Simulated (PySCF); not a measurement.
# C₆H₁₃N: a tour of settings

Aim: see how C₆H₁₃N (`CC(C)=CCCN`) answers to the choice of functional, basis, grid and SCF options.

Computed with PySCF 2.14.0, with density-fitted response routines of our own, on a single molecule in the gas phase. Atoms count from 0, in the outputs and in this text.

1 further run of the same task is left out (set aside as unsound or not needed).

## (1) The molecule as given

20 atoms, charge 0, multiplicity 1; geometry from: GFN2-xTB.

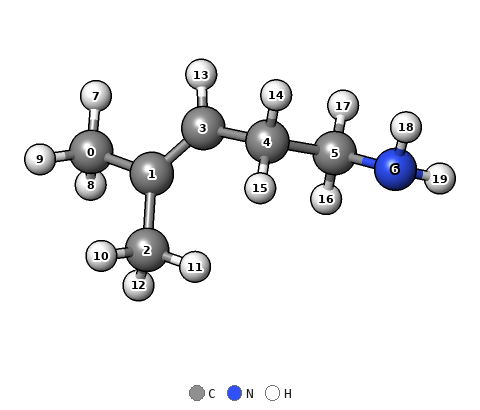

As it starts; carbon grey, nitrogen blue, hydrogen white, atoms numbered.

## (2) Ultraviolet spectrum: PBE0/def2-SVPD

What the job is given:

```
{"job": {"kind": "uv", "xc": "PBE0", "basis": "def2-SVPD", "nstates": 25, "ntriplets": 5, "tda": false}, "charge": 0, "multiplicity": 1}
C     -2.471490     0.897109    -1.074638
C     -1.378097     0.249952    -0.273810
C     -1.757596    -1.080955     0.304054
C     -0.204157     0.847193    -0.109552
C      0.986502     0.335705     0.640664
C      2.040359    -0.221619    -0.323519
N      3.158819    -0.768661     0.428410
H     -2.165009     1.871363    -1.446219
H     -2.738328     0.269169    -1.924677
H     -3.365251     1.021683    -0.463670
H     -2.526434    -0.949320     1.066227
H     -0.911442    -1.593283     0.749092
H     -2.174011    -1.716518    -0.476637
H     -0.046335     1.806054    -0.588879
H      1.431942     1.157011     1.208947
H      0.717631    -0.448431     1.346465
H      1.599317    -1.038173    -0.902311
H      2.336243     0.570838    -1.033306
H      3.612887    -0.034118     0.962221
H      3.849302    -1.164321    -0.200381
```

Method: TDDFT PBE0/def2-SVPD, vertical, gas phase, core orbitals frozen in the response.

Launch:

```bash
OMP_NUM_THREADS=1 python probes_run.py task.json out
```

This one command runs all jobs of the session in turn.

Log:

```text
coarse grid: 15640 points
cycle   1  E = -290.5517386886  dE =  5.616e-01  |g| = 4.696e-01  |ddm| = 9.182e+00
cycle   2  E = -290.5391866518  dE =  1.255e-02  |g| = 5.372e-01  |ddm| = 3.458e+00
cycle   3  E = -290.6121060358  dE = -7.292e-02  |g| = 4.812e-02  |ddm| = 1.896e+00
cycle   4  E = -290.6124707500  dE = -3.647e-04  |g| = 2.591e-02  |ddm| = 1.933e-01
cycle   5  E = -290.6126246128  dE = -1.539e-04  |g| = 4.535e-03  |ddm| = 8.822e-02
cycle   6  E = -290.6126286857  dE = -4.073e-06  |g| = 2.194e-03  |ddm| = 2.026e-02
final grid: 148080 points
cycle   7  E = -290.6520541094  dE = -4.521e-05  |g| = 9.668e-03  |ddm| = 2.280e-01
cycle   8  E = -290.6520409972  dE =  1.311e-05  |g| = 1.213e-02  |ddm| = 5.871e-02
cycle   9  E = -290.6520781347  dE = -3.714e-05  |g| = 1.744e-03  |ddm| = 3.201e-02
cycle  10  E = -290.6520788991  dE = -7.644e-07  |g| = 2.344e-04  |ddm| = 3.440e-03
cycle  11  E = -290.6520789117  dE = -1.258e-08  |g| = 9.669e-05  |ddm| = 9.632e-04
cycle  12  E = -290.6520789138  dE = -2.130e-09  |g| = 2.599e-05  |ddm| = 3.320e-04
cycle  13  E = -290.6520789139  dE = -1.561e-10  |g| = 5.936e-06  |ddm| = 1.214e-04
converged SCF energy = -290.6520789139

Static polarisability (au): isotropic 85.088, principal 68.618 78.576 108.071

Singlet excitations
state   eV       nm        f      main configurations
  1   6.1983    200.0   0.00106   H->L 0.46, H->L+1 0.17, H-1->L+2 0.17
  2   6.3529    195.2   0.00594   H->L+1 0.29, H-1->L 0.28, H->L+2 0.18
  3   6.6066    187.7   0.05629   H->L+1 0.25, H->L 0.23, H-1->L+1 0.20
  4   6.8102    182.1   0.09001   H->L+2 0.45, H-1->L 0.29
  5   7.0051    177.0   0.02160   H-1->L+1 0.48, H-1->L+2 0.33
  6   7.0585    175.7   0.19015   H->L+3 0.31, H->L+4 0.13, H-1->L 0.10
  7   7.1576    173.2   0.12430   H->L+3 0.60
  8   7.1977    172.3   0.04423   H->L+4 0.61, H-1->L+4 0.14
  9   7.4278    166.9   0.03645   H-1->L+4 0.60, H->L+4 0.18, H-1->L+3 0.09
 10   7.5534    164.1   0.03622   H-1->L+3 0.70, H->L+5 0.11
 11   7.6729    161.6   0.02391   H->L+5 0.73, H-1->L+4 0.11
 12   7.9187    156.6   0.00968   H-1->L+5 0.74
 13   8.0100    154.8   0.01213   H->L+6 0.77
 14   8.1065    152.9   0.00119   H-2->L 0.56, H-2->L+1 0.30
 15   8.3135    149.1   0.00842   H->L+7 0.82
 16   8.4157    147.3   0.01270   H->L+8 0.52, H-1->L+6 0.21
 17   8.5573    144.9   0.01265   H-1->L+6 0.44, H->L+8 0.34
 18   8.6231    143.8   0.01032   H->L+9 0.73, H-1->L+8 0.09
 19   8.6887    142.7   0.00949   H-1->L+8 0.46, H-1->L+6 0.17, H->L+9 0.11
 20   8.7193    142.2   0.01085   H-1->L+7 0.71
 21   8.7532    141.6   0.03252   H-2->L+1 0.52, H-2->L 0.31
 22   8.7909    141.0   0.00533   H-3->L 0.47, H-3->L+1 0.20
 23   8.8738    139.7   0.01123   H->L+10 0.72, H-1->L+8 0.08
 24   8.9936    137.9   0.00270   H-1->L+9 0.42, H-1->L+10 0.38
 25   9.1516    135.5   0.01846   H-2->L+2 0.54, H-3->L+1 0.14, H-3->L 0.13

Triplet excitations (Tamm-Dancoff, eV): 4.3334 5.9483 6.2249 6.5582 6.8014
```

Wall time 3.2 min (1 thread, shared host).

Frontier orbitals and where they lie:

| orbital | eV | atoms |
| --- | --- | --- |
| HOMO−3 | -9.62 | C4 23 %, C5 15 %, H14 12 % |
| HOMO−2 | -9.09 | C3 16 %, C4 16 %, C1 14 % |
| HOMO−1 | -6.92 | N6 47 %, C5 10 %, C3 10 % |
| HOMO | -6.63 | C3 24 %, C1 23 %, N6 17 % |
| LUMO | 0.66 | C1 17 %, C3 16 %, C5 9 % |
| LUMO+1 | 0.79 | C3 17 %, C1 16 %, C2 12 % |
| LUMO+2 | 1.08 | H19 14 %, H18 13 %, N6 11 % |

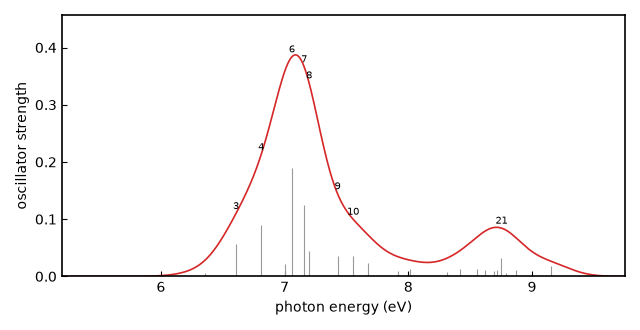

Absorption spectrum from the 25 singlet states computed; above the last one it falls off for lack of states. Lines are broadened to a width of 0.40 eV (Gaussian).

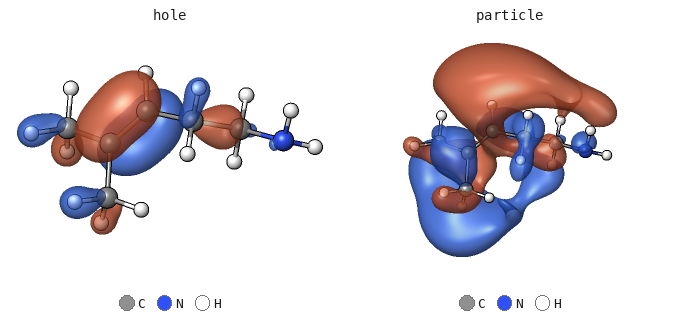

Leading natural transition orbitals of singlet state 6: the electron leaves the hole (left) for the particle orbital (right).

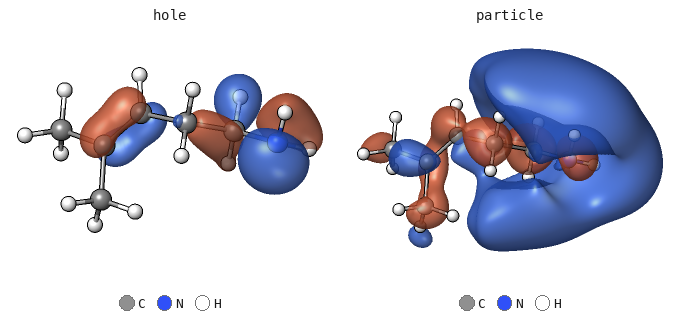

Leading natural transition orbitals of singlet state 1: the electron leaves the hole (left) for the particle orbital (right).

Further results of this job:

| property | computed |
| --- | --- |
| dipole moment (D) | 0.98 |
| polarisability (Å³) | 12.61 |
| HOMO–LUMO gap (eV) | 7.29 |
| −ε(HOMO) (eV) | 6.63 |

The fields below are evaluated on a grid from the run's orbitals.

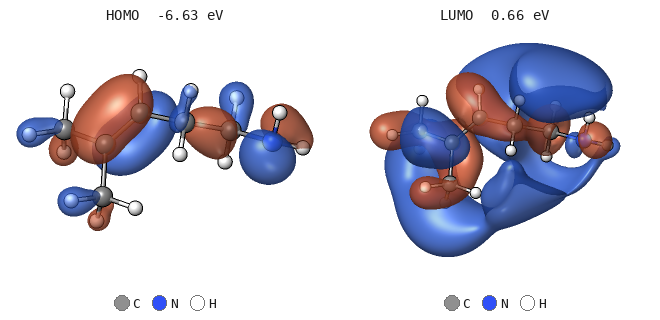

PBE0/def2-SVPD orbitals near the gap, drawn at the value that encloses 70 % of each; the two colours are the two signs.

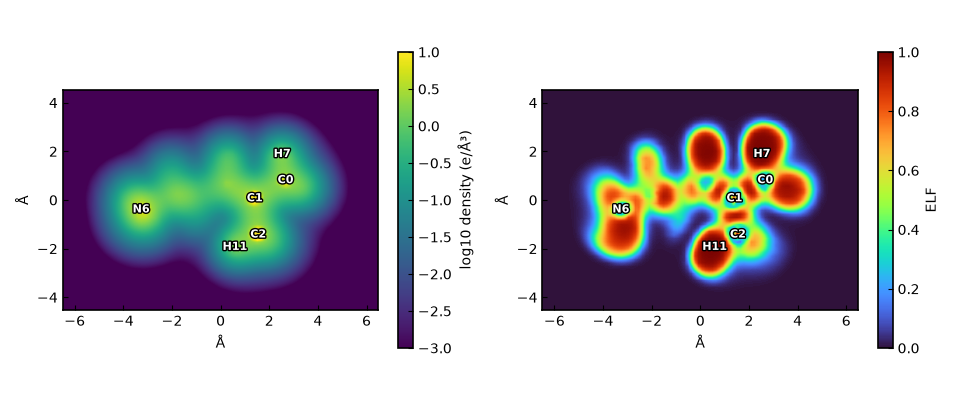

Density (left) and ELF (right) in a plane through or near 6 of the atoms.

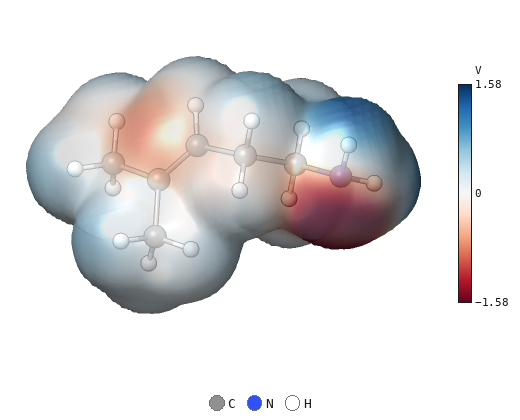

The potential that a unit positive charge feels on the 0.002 e/bohr³ surface, from -1.58 V near N6 to 1.23 V near H18.

## (3) Ultraviolet spectrum: LDA/def2-SVPD

Same as in step 2 but for these lines:

```diff
@@ -1,2 +1,2 @@
-{"job": {"kind": "uv", "xc": "PBE0", "basis": "def2-SVPD", "nstates": 25, "ntriplets": 5, "tda": false}, "charge": 0, "multiplicity": 1}
+{"job": {"kind": "uv", "xc": "LDA", "basis": "def2-SVPD", "nstates": 6, "ntriplets": 0, "tda": false, "scf": {"aux": "def2-qzvpp-jkfit"}, "grid": 1}, "charge": 0, "multiplicity": 1}
 C     -2.471490     0.897109    -1.074638
```

With the program's defaults for keys left out, this is: TDDFT LDA/def2-SVPD, vertical, gas phase, core orbitals frozen in the response.

Log:

```text
final grid: 68336 points
cycle   1  E = -288.1858020611  dE =  3.838e-01  |g| = 7.153e-01  |ddm| = 1.149e+01
cycle   2  E = -287.9520148174  dE =  2.338e-01  |g| = 1.186e+00  |ddm| = 6.670e+00
cycle   3  E = -288.3269436645  dE = -3.749e-01  |g| = 1.096e-01  |ddm| = 4.745e+00
cycle   4  E = -288.3290154393  dE = -2.072e-03  |g| = 5.640e-02  |ddm| = 4.769e-01
cycle   5  E = -288.3296999227  dE = -6.845e-04  |g| = 1.764e-02  |ddm| = 2.223e-01
cycle   6  E = -288.3297557898  dE = -5.587e-05  |g| = 1.004e-02  |ddm| = 5.653e-02
cycle   7  E = -288.3297815389  dE = -2.575e-05  |g| = 1.861e-03  |ddm| = 2.245e-02
cycle   8  E = -288.3297823541  dE = -8.151e-07  |g| = 4.271e-04  |ddm| = 4.989e-03
cycle   9  E = -288.3297824023  dE = -4.822e-08  |g| = 8.078e-05  |ddm| = 1.549e-03
cycle  10  E = -288.3297824040  dE = -1.672e-09  |g| = 2.298e-05  |ddm| = 3.756e-04
cycle  11  E = -288.3297824040  dE = -7.662e-11  |g| = 1.651e-05  |ddm| = 8.537e-05
converged SCF energy = -288.3297824040

Static polarisability (au): isotropic 89.810, principal 71.973 83.255 114.204

Singlet excitations
state   eV       nm        f      main configurations
  1   4.9648    249.7   0.00085   H->L 0.94
  2   5.3832    230.3   0.00174   H->L+1 0.99
  3   5.6962    217.7   0.00149   H->L+2 0.93
  4   5.7516    215.6   0.01274   H-1->L+1 0.89
  5   6.0447    205.1   0.01268   H-1->L+2 0.97
  6   6.2501    198.4   0.01480   H->L+3 0.99
```

It took 52 s on 1 thread, shared host.

This run: HOMO -5.41 eV, LUMO -0.49 eV; lowest singlet 4.96 eV.

(Part 1 of 2 ends here.)
